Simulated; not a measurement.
# Where Rb sits on Au(100)

Rb atoms on one face of an Au(100) slab of four planes, one for every four atoms of the outermost plane. The atoms were relaxed with PBE. Deeper planes are drawn paler.

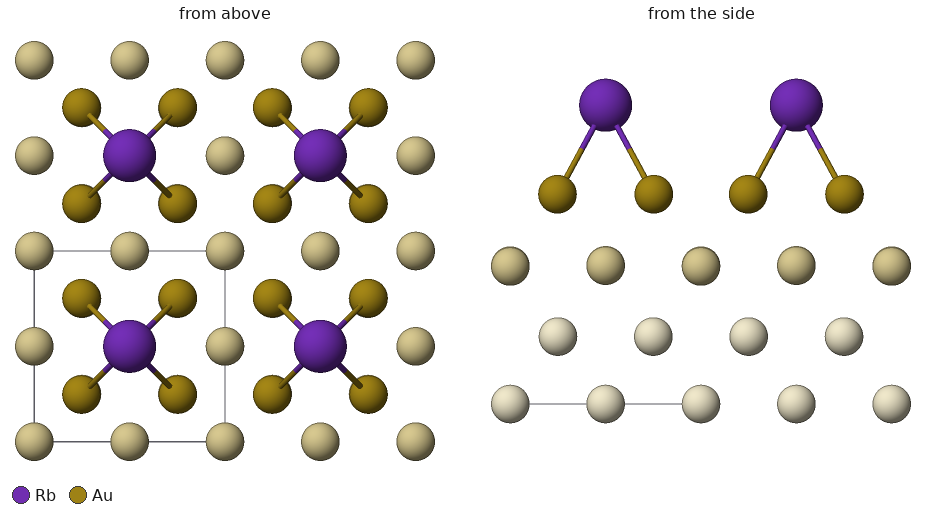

Each Rb sits in a hollow between four atoms, 2.69 Å above the outermost plane of Au, with Rb–Au distances of 3.39 Å. Whether another site would be lower in energy isn't told by this run.

Measured cost: 2.9 min on 4 threads of Arm Neoverse V2, shared host (relaxation of atoms and DOS, PBE, RbAu16, 17 atoms, k-mesh 5×5×1, cutoff 420 eV).
